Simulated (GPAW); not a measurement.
# S K ELNES/XANES of a WS2 monolayer from DFT, part 2 of 2

Aim: the polarisation-dependent near-edge structure of a WS2 monolayer.

GPAW 26.7.0; X-ray absorption from dipole matrix elements to empty bands, plane-wave PAW PBE.

So far. Step 3 (The field without a hole): The mesh shows a gap of 2.09 eV. The excited electron is kept all the same, which keeps the cell neutral.

## (5) Spectrum with XCH, S atom 8

The holes are 8.4 Å apart. In GPAW the data set carries the hole's charge, so charge=0 means a charged cell and charge=-1 a neutral one. The excited electron is kept in the cell, where it fills the lowest empty states and screens the hole. After the field has converged, empty bands are computed with the density fixed and the dipole matrix elements are summed.

The absorber has 3 W at 2.42 Å (pyramidal).

The input, xas.py:

```python
import numpy as np
from ase import Atoms
from ase.parallel import parprint, paropen
from gpaw import GPAW, PW, FermiDirac, Mixer, MixerDif, setup_paths
from gpaw.test import gen
setup_paths.insert(0, '.')
gen('S', name='fch1s', xcname='PBE', corehole=(1, 0, 1), write_xml=True)
from gpaw.mpi import world
world.barrier()

atoms = Atoms('W7S14',
    cell=[[-6.36, -5.50792157, 0],
     [1.59, -8.26188235, 0],
     [0, 0, 12.74]],
    scaled_positions=[[0, 0, 0.5],
     [0.2857164, 0.1428544, 0.5],
     [0.1428544, 0.5714291, 0.5],
     [0.5714292, 0.2857164, 0.5],
     [0.4285744, 0.7142868, 0.5],
     [0.8571388, 0.4285744, 0.5],
     [0.7142868, 0.8571388, 0.5],
     [0.7619053, 0.0476171, 0.6236344],
     [0.0476171, 0.1904776, 0.6236344],
     [0.9047573, 0.6190492, 0.6236327],
     [0.3333333, 0.3333333, 0.6236346],
     [0.1904776, 0.7619054, 0.6236344],
     [0.6190492, 0.4761935, 0.6236327],
     [0.4761935, 0.9047573, 0.6236327],
     [0.7619053, 0.0476171, 0.3763656],
     [0.0476171, 0.1904776, 0.3763656],
     [0.9047573, 0.6190492, 0.3763673],
     [0.3333333, 0.3333333, 0.3763654],
     [0.1904776, 0.7619054, 0.3763656],
     [0.6190492, 0.4761935, 0.3763673],
     [0.4761935, 0.9047573, 0.3763673]],
    pbc=True)
atoms.calc = calc = GPAW(legacy_gpaw=True, mode=PW(400, force_complex_dtype=True), xc='PBE', setups={7: 'fch1s'},
    kpts={'size': (2, 2, 1), 'gamma': True}, occupations=FermiDirac(0.04),
    charge=-1, mixer=Mixer(0.05, 8, 50), maxiter=150,
    convergence={'density': 0.0001, 'eigenstates': 1e-6}, txt='scf.txt')
energy = atoms.get_potential_energy() + calc.get_reference_energy()
ef = calc.get_fermi_level()
out = dict(energy=energy, fermi=ef, forces=atoms.get_forces().tolist())
parprint(f'all-electron energy {energy:.4f} eV, Fermi level {ef:.4f} eV')
ev = np.array([[calc.get_eigenvalues(k, s) for k in range(len(calc.get_ibz_k_points()))] for s in range(calc.get_number_of_spins())])
out['homo'], out['lumo'], out['counts'] = ev[ev < ef].max(), ev[ev > ef].min(), sorted(set((ev < ef).sum((0, 2)).tolist()))
out['filled'] = (ev[:, 0] < ef).sum(1).tolist()

from ase.units import Ha
from gpaw.xas import dipole_matrix_elements
nb = int(calc.get_number_of_electrons() / 2) + 253
top, nb = nb, nb + 8 + nb // 12
nscf = calc.fixed_density(kpts={'size': (3, 3, 1), 'gamma': True}, nbands=nb,
    convergence={'bands': top, 'eigenstates': 5e-3}, maxiter=60, txt='nscf.txt')
cell = atoms.cell.array
ops = [cell.T @ U.T @ np.linalg.inv(cell.T) for U in nscf.wfs.kd.symmetry.op_scc]
filled = [91]  # bands filled in the ground state, by spin
E = np.arange(-6, 28, 0.1)
fwhm = np.interp(E, [4, 25], [0.9, 3.5])
Y, X, zero, highest = 0, 0, 1e9, 1e9
for spin in range(nscf.get_number_of_spins()):
    wfs = nscf.wfs
    mine = wfs.bd.get_slice()  # this rank's bands
    A = dipole_matrix_elements(wfs.setups[7])
    eps = np.zeros((wfs.kd.nibzkpts, nb))
    d = np.zeros((3, A.shape[1], wfs.kd.nibzkpts, nb), complex)
    for kpt in wfs.kpt_u:
        if kpt.s == spin and 7 in kpt.P_ani:
            eps[kpt.k, mine] = kpt.eps_n * Ha
            d[:, :, kpt.k, mine] = (kpt.weight * wfs.nspins / 2) ** 0.5 * np.inner(A, kpt.P_ani[7])
    world.sum(eps)
    world.sum(d)
    T = np.einsum('amkn,bmkn->abkn', d, d.conj()).real
    T = sum(np.einsum('ai,ijkn,bj->abkn', R, T, R) for R in ops) / len(ops)
    empty = np.ones_like(eps, bool) & (np.arange(nb) >= filled[spin])
    zero, highest = min(zero, eps[empty].min()), min(highest, eps[:, top - 1].min())
    lines = [(eps, T, empty)] if spin == 0 else lines + [(eps, T, empty)]
for eps, T, empty in lines:
    f = np.einsum('aakn->akn', T).reshape(3, -1)
    x = eps.ravel() - zero
    w = np.interp(x, E, fwhm) / 2.35482
    g = np.exp(-0.5 * ((E[:, None] - x) / w) ** 2) / (w * (2 * np.pi) ** 0.5)
    Y = Y + (f * empty.ravel()) @ g.T
    X = X + (f * ~empty.ravel()) @ g.T
out.update(E=E.round(2).tolist(), xas=Y.tolist(), xes=X.tolist(), zero=zero, valid=highest - zero, nk=len(eps), nb=nb)
for i in range(0, len(E), 10):
    parprint(f'{E[i]:7.2f}', *(f'{v:10.3e}' for v in Y[:, i]))
import json
with paropen('out.json', 'w') as f:
    json.dump(out, f)
```

Run with:

```console
$ OMP_NUM_THREADS=1 mpirun -n 4 gpaw python xas.py
```

Numbers of over 12 decimals in the logs are rounded to 6 here.

Output:

```text
Input parameters:
  charge: -1
  convergence: {density: 0.0001,
                eigenstates: 1e-06}
  kpts: {gamma: True,
         size: (2, 2, 1)}
  maxiter: 150
  mixer: {backend: pulay,
          beta: 0.05,
          method: separate,
          nmaxold: 8,
          weight: 50}
  mode: {ecut: 400.0,
         force_complex_dtype: True,
         name: pw}
  occupations: {fixmagmom: False,
                name: fermi-dirac,
                width: 0.04}
  setups: {7: fch1s}
  xc: PBE

Initialize ...

[... PAW data sets ...]

Reference energy: -3220914.234322  # eV

Spin-paired calculation

[... convergence settings ...]
Symmetries present (total): 1
  [... symmetry matrices ...]

4 k-points: 2 x 2 x 1 Monkhorst-Pack grid + [1/4,1/4,0.000000]
4 k-points in the irreducible part of the Brillouin zone
       k-points in crystal coordinates                weights
   0:     0.00000000    0.00000000    0.00000000          1/4
   1:     0.00000000    0.50000000    0.00000000          1/4
   2:     0.50000000    0.00000000    0.00000000          1/4
   3:     0.50000000    0.50000000    0.00000000          1/4

Wave functions: Plane wave expansion
  Cutoff energy: 400.000 eV
  Number of coefficients (min, max): 14226, 14243
  Pulay-stress correction: 0.000000 eV/Ang^3 (de/decut=0.000000)
  Using FFTW library
  Wavefunction extrapolation:
    Improved wavefunction reuse through dual PAW basis

Occupation numbers: Fermi-Dirac:
  width: 0.0400  # eV

Eigensolver
   Davidson(niter=2)

Densities:
  Coarse grid: 40*40*60 grid
  Fine grid: 80*80*120 grid
  Total Charge: 0.000000

Density mixing:
  Method: separate
  Backend: pulay
  Linear mixing parameter: 0.05
  old densities: 8
  Width of damping distribution: 1.1
  Damping of long wavelength oscillations: 50

[... Hamiltonian set-up ...]
Number of atoms: 21
Number of atomic orbitals: 147
Number of bands in calculation: 114
Number of valence electrons: 183
Bands to converge: occupied

... initialized

Initializing position-dependent things.

Density initialized from atomic densities
Creating initial wave functions:
  114 bands from LCAO basis set

                         S
           S       S      W
                    W
             S       S
               W      W  S
        S  S    S  S
         W       W
           W S       S

        S       S

Atomic positions and initial magnetic moments

Positions:
   0 W      0.000000    0.000000    6.370000    ( 0.0000,  0.0000,  0.0000)
   1 W     -1.590018   -2.753950    6.370000    ( 0.0000,  0.0000,  0.0000)
   2 W      0.000018   -5.507911    6.370000    ( 0.0000,  0.0000,  0.0000)
   3 W     -3.180001   -5.507942    6.370000    ( 0.0000,  0.0000,  0.0000)
   4 W     -1.590017   -8.261908    6.370000    ( 0.0000,  0.0000,  0.0000)
   5 W     -4.769969   -8.261885    6.370000    ( 0.0000,  0.0000,  0.0000)
   6 W     -3.180013  -11.015816    6.370000    ( 0.0000,  0.0000,  0.0000)
[...]
18 S     -0.000008   -7.343908    4.794898    ( 0.0000,  0.0000,  0.0000)
  19 S     -3.180005   -7.343929    4.794919    ( 0.0000,  0.0000,  0.0000)
  20 S     -1.590027  -10.097835    4.794919    ( 0.0000,  0.0000,  0.0000)

Unit cell:
           periodic     x           y           z      points  spacing
  1. axis:    yes   -6.360000   -5.507922    0.000000    40     0.1822
  2. axis:    yes    1.590000   -8.261882    0.000000    40     0.1822
  3. axis:    yes    0.000000    0.000000   12.740000    60     0.2123

  Lengths:   8.413489   8.413489  12.740000
  Angles:   90.000000  90.000000  60.000000

Effective grid spacing dv^(1/3) = 0.2011

iter:   1  -174.484571
iter:   2  -171.175412   -0.77  -1.15
iter:   3  -166.767941   -0.91  -1.20
iter:   4  -166.036282   -1.68  -1.32
iter:   5  -165.380325   -1.48  -1.39
iter:   6  -165.477961   -1.83  -1.58
iter:   7  -165.690351   -1.74  -1.73
iter:   8  -165.465137   -2.09  -1.82
iter:   9  -165.377404   -2.70  -2.11
iter:  10  -165.333512   -2.64  -2.28
iter:  11  -165.343548c  -3.11  -2.63
iter:  12  -165.322660c  -3.33  -2.55
iter:  13  -165.322692c  -4.10  -3.06
iter:  14  -165.323047c  -4.49  -3.11
iter:  15  -165.322586c  -4.39  -3.23
iter:  16  -165.322502c  -5.33  -3.66
iter:  17  -165.322456c  -5.57  -3.80
iter:  18  -165.322587c  -5.42  -3.94
iter:  19  -165.322457c  -5.65  -3.75
iter:  20  -165.322492c  -6.24c -4.12c

Converged after 20 iterations.

Dipole moment: (8.805724, 27.568981, 0.068353) |e|*Ang

Energy contributions relative to reference atoms: (reference = -3220914.234322)

Kinetic:       +122.350004
Potential:     -139.463650
External:        +0.000000
XC:            -148.412575
Entropy (-ST):   -0.060924
Local:           +0.234191
SIC:             +0.000000
--------------------------
Free energy:   -165.352954
Extrapolated:  -165.322492

Showing only first 2 kpts
 Kpt  Band  Eigenvalues  Occupancy
  0    89      0.12995    2.00000
  0    90      0.82694    2.00000
  0    91      3.06453    0.04893
  0    92      3.08968    0.02639

  1    89      0.54702    2.00000
  1    90      0.57619    2.00000
  1    91      2.90246    1.18100
[...]
Fermi level: 2.91710

No gap
No difference between direct/indirect transitions

Forces in eV/Ang:
  0 W    -0.51116   -0.35605   -0.86328
  1 W    -0.21564   -0.16816   -0.05102
  2 W     0.25327   -0.10322   -0.05106
  3 W     0.56388   -0.26471   -0.86344
  4 W     0.00043    0.00079   -0.06961
  5 W    -0.03832    0.27099   -0.05100
  6 W    -0.05247    0.62033   -0.86345
[...]
18 S    -0.03202   -0.13383    0.00286
 19 S     0.13221    0.03966    0.00219
 20 S    -0.09975    0.09439    0.00223
Scalar-relativistic atomic PBE calculation for S (Sulfur, Z=16)
Core hole in 1s state (1s occupation: 1.0)
450 radial gridpoints.
|------------------------------------------------|
|------------------------------------------------|
[... the atom generator's iteration count ...]

Energy contributions:
-------------------------
Kinetic:     +308.185547
XC:           -20.950884
Potential:   -594.586668
-------------------------
Total:       -307.352006

state      eigenvalue         ekin         rmax
-----------------------------------------------
1s^1.0 :   -94.934283   126.064227        0.062
2s^2.0 :    -9.388817    20.721762        0.372
2p^6.0 :    -7.534702    20.423216        0.303
3s^2.0 :    -1.143740     3.483173        1.293
3p^4.0 :    -0.718992     2.793039        1.390
-----------------------------------------------
(units: Bohr and Hartree)

Generating PAW setup
Kinetic energy of the core from tauc = 290.824512
Cutoffs:
rc(s)=1.840
rc(p)=1.850
rc(d)=1.700
rc(vbar)=1.720
rc(comp)=1.430
rc(nct)=1.850

Kinetic energy of the core states: 290.047046
Charge: 1.0
Core electrons: 9.0
Valence electrons: 6.0
Pseudo-core charge: 0.024184
Shape function alpha=4.890
Pseudo-electron charge 6.375793
state    eigenvalue         norm
--------------------------------
3s(2) :    -1.143740     1.241181
*s    :    -0.143740
3p(4) :    -0.718992     0.967312
*p    :     0.281008
*d    :     0.000000
--------------------------------

Diagonalizing with gridspacing h=0.050

state   all-electron     PAW
-------------------------------
3s:      -1.143740    -1.144551
3p:      -0.718992    -0.719674
*d:                   -0.150764
*f:                   -0.016520
-------------------------------
all-electron energy -3221079.5568 eV, Fermi level 2.9171 eV
[...]
25.00  1.473e-06  1.461e-06  1.645e-06
  26.00  9.691e-07  9.538e-07  1.246e-06
  27.00  5.188e-07  5.069e-07  7.616e-07
```

Wall time 5.3 min (4 MPI ranks of Arm Neoverse V1, shared host); peak memory 0.76 GiB; 21 min of CPU time.

The S K spectrum, S atom 8, excited-electron core hole (neutral cell) (energy from the bottom of the conduction band, which holds the excited electron; intensity scaled to a mean of 1 over the first 20 eV):

| E (eV) | isotropic | ε ∥ x | ε ∥ z |
| --- | --- | --- | --- |
| -2.0 | 0.00 | 0.00 | 0.00 |
| -0.5 | 0.43 | 0.56 | 0.17 |
| 1.0 | 1.92 | 2.13 | 1.49 |
| 2.5 | 1.19 | 1.21 | 1.15 |
| 4.0 | 0.37 | 0.20 | 0.72 |
| 5.5 | 0.79 | 0.48 | 1.42 |
| 7.0 | 0.94 | 0.86 | 1.11 |
| 8.5 | 0.92 | 1.01 | 0.73 |
| 10.0 | 1.32 | 1.48 | 1.01 |
| 11.5 | 1.00 | 0.92 | 1.15 |
| 13.0 | 0.77 | 0.80 | 0.72 |
| 14.5 | 0.69 | 0.72 | 0.63 |
| 16.0 | 0.79 | 0.74 | 0.90 |
| 17.5 | 0.95 | 0.91 | 1.03 |
| 19.0 | 1.00 | 1.05 | 0.91 |
| 20.5 | 0.91 | 1.00 | 0.74 |

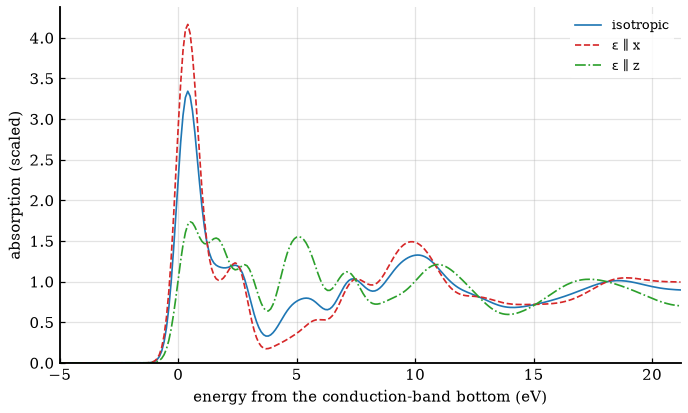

The S K edge, S atom 8, excited-electron core hole (neutral cell): main maxima at 0.4, 7.4 and 10.1 eV.

Main maxima below 20 eV (height): 0.4 eV (3.34), 5.4 eV (0.80), 7.4 eV (1.03), 10.1 eV (1.33) and 18.6 eV (1.01). A K edge sees empty p states; the first features are S p mixed into the empty d states of the W neighbours, and the broad ones above probably into the cations' higher empty bands.

The total-energy difference is 2484.41 eV. One term is added: -16.94 eV, since the hole is spin-paired here and a spin-polarised one costs that much less in the free atom (computed apart). The photon energy is then 2467.47 eV. The functional leaves an error of a few eV in such absolute values.

## (6) Outcome

```
absorber and edge                               : S K, atom 8 of the ground-state input (counted from 1)
surroundings                                    : 3 W at 2.42 Å (pyramidal)
highest intensity below 16 eV                   : 0.4 eV above the zero, height 3.34
photon energy of the zero, with the added terms : 2467.5 eV (raw 2484.4 eV; uncertain by a few eV)
```

In words: The S K edge of atom 8, with 3 W at 2.42 Å (pyramidal), has its highest intensity of the first 16 eV at 0.4 eV above the zero, near 2468 eV in photon energy (uncertain by a few eV), 3.3 times the mean level of the first 20 eV (Gaussian full width 0.9 eV up to 4 eV, rising linearly to 3.5 eV at 25 eV). At the S K edge of atom 8 polarisation matters most near 0.3 eV, where the curves differ by 2.5 on this scale. Some eV above the zero the states pass the vacuum level, and features normal to the sheet may then be states of the box. The mesh is coarse (0.29 Å⁻¹ between points), so small maxima may be mesh ripples.

[Banner, clock and machine lines of the logs are left out without a mark of their own.]

[Logs are printed without paths, hosts, clocks, repeated set-up lines and the standing remarks that a program may print on its own settings, such as how far it seeks lower states.]

[Hosts, paths, dates, database ids (printed as entryN), source tags and the programs' standing remarks are cut or masked in the printed files.]

[Lists of maxima count a maximum above −3 eV only where it reaches 4 % of the highest in the window and stands out from its surroundings by 2 % of it (1.5 % where it reaches 55 %); shoulders and weaker maxima are passed over, and of the rest the first, up to two pre-edge ones and the few strongest are named.]
